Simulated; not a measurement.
## Electronic structure of CH₃GaS···H₂S in real space

The calculation's input:

```
crystal:
  periodic: [false, false, false]
  atoms:
    - {symbol: Ga, position_ang: [0.700747, -0.709567, -0.141890]}
    - {symbol: S, position_ang: [-0.836868, 1.262133, -1.555407]}
    - {symbol: S, position_ang: [1.389633, -1.722871, -1.765842]}
    - {symbol: H, position_ang: [-0.245591, 0.554111, -2.537923]}
    - {symbol: C, position_ang: [0.291970, -0.062977, 1.640702]}
    - {symbol: H, position_ang: [-1.933724, 0.486896, -1.580035]}
    - {symbol: H, position_ang: [0.611803, 0.975596, 1.736096]}
    - {symbol: H, position_ang: [-0.783683, -0.114897, 1.816016]}
    - {symbol: H, position_ang: [0.805812, -0.668323, 2.388284]}
basis:
  gaussian: {orbitals: def2-TZVPP}
hamiltonian: {xc: pbe0, dispersion: d4}
output: {orbitals: {seedname: orbitals}}
```

Run with:

```sh
dft run in.yaml --threads 4 --pin off --events-out ev --progress --plain --max-ram 9574MiB
```

The product side of a reaction path; geometry: PBE0-D4/def2-TZVP.

Computed with RKS PBE0-D4/def2-TZVPP.

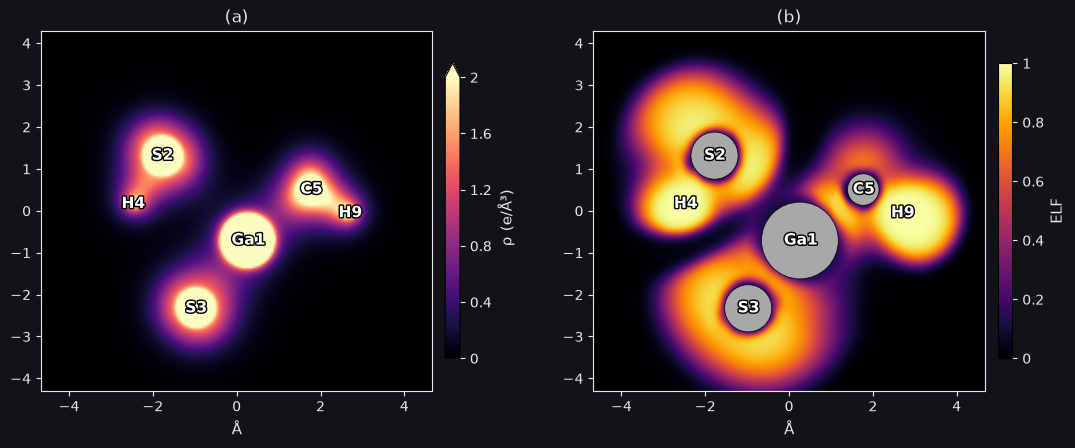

Figure 1. (a) electron density; (b) electron localisation function on the plane of atoms S3, Ga1 and C5. Grey discs cover the atomic cores in the ELF map.

Question: Read the bonding off the picture.

Answer: Atoms in the plane: Ga, S, H and C.
Ga1···S2 (2.87 Å): the density falls to about 0.18 e/Å³ on the way; the ELF peaks at about 0.90 in the valence shell of S, 0.9 Å from its nucleus, and is about 0.40 at the midpoint.
C–Ga (1.94 Å): ρ is about 0.83 e/Å³ halfway; the ELF peaks at about 0.90 in the valence shell of C, 0.7 Å from its nucleus, and is about 0.55 at the midpoint.
Ga–S (2.03 Å): ρ is about 0.88 e/Å³ halfway; the ELF peaks at about 0.75 in the valence shell of S, 0.9 Å from its nucleus, and is about 0.60 at the midpoint.
C–H (1.09 Å): ρ is about 2 e/Å³ halfway; the ELF climbs to about 1 towards the hydrogen, as it does in any bond to H; a covalent bond by its length.
S–H (1.35 Å): ρ is about 1.5 e/Å³ halfway; the ELF climbs to about 1 towards the hydrogen.
The ELF also peaks beside S3 and S2, away from the bonds: lone-pair regions.

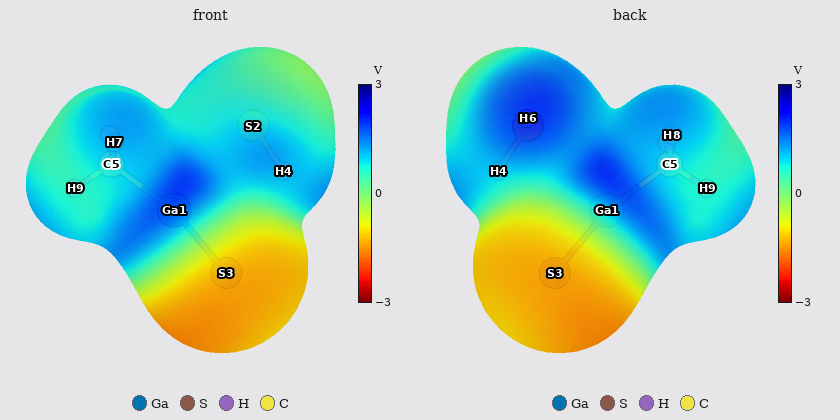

Figure 2. The molecular electrostatic potential painted on the density surface at 0.002 e/bohr³, seen from the front and from behind; red is negative and blue positive.

Question: Which sites attract a positive test charge, and which a negative one?

Answer: A positive charge is drawn to the negative regions and a negative charge to the positive ones. The most negative region (about −1.6 V, or −37 kcal/mol for a unit charge) lies over S3, the most positive (about +2.0 V, or +46 kcal/mol for a unit charge) over Ga1 and H6.

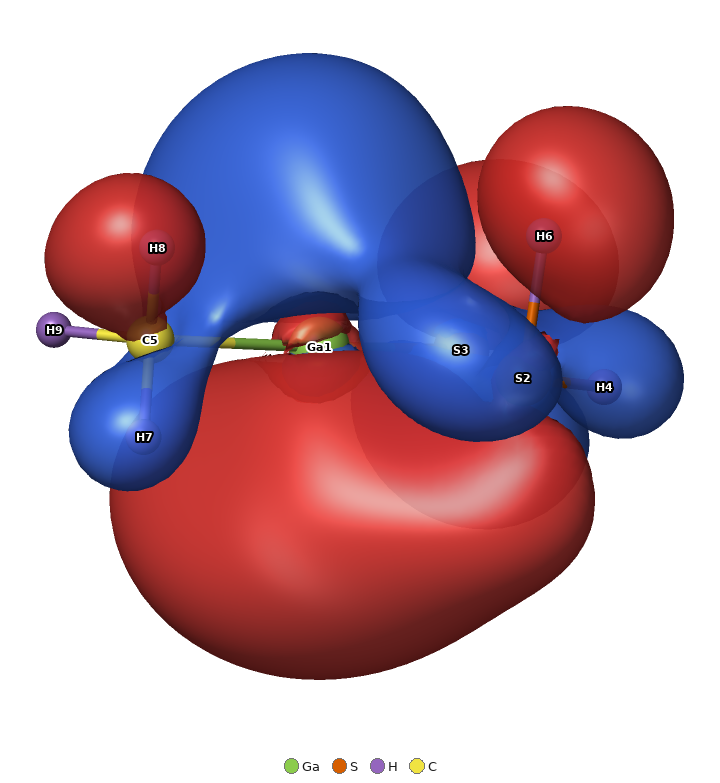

Figure 3. The LUMO at ±0.06 Å⁻³ᐟ² (blue and red are the two phases), seen from one side.

Question: Describe this orbital and give its energy.

Answer: Its weight (Hirshfeld) is mainly on Ga1 (about 55 %), S3 (about 20 %), S2 (about 15 %) and C5 (about 5 %). Its energy is −0.74 eV.

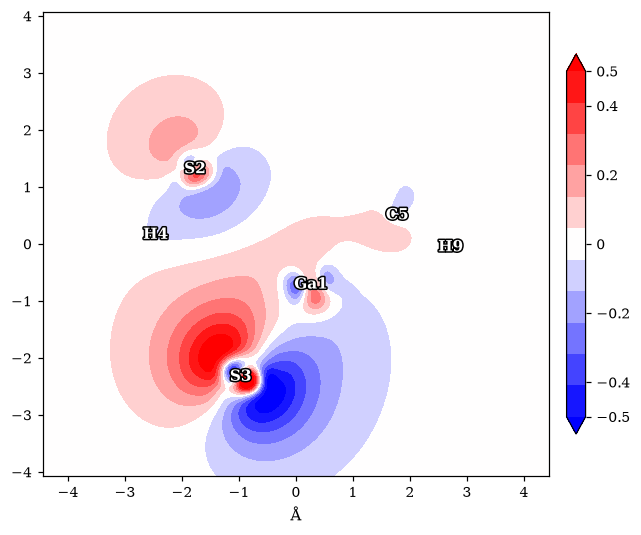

Figure 4. One frontier orbital on the plane of atoms Ga1, C5 and H9 (values in Å⁻³ᐟ²; the overall sign is arbitrary).

Question: Which orbital is it: HOMO or LUMO?

Answer: The HOMO, at −6.29 eV. Its weight (Hirshfeld) is mainly on S3 (about 80 %), Ga1 (about 10 %) and S2 (about 5 %); largely a lone pair of S3.

Timing: the PBE0-D4/def2-TZVPP run behind this (9 atoms in its input) took 6 s on 4 threads of Intel Xeon at 2.5 GHz. The host was shared with other jobs. The program was a development build.
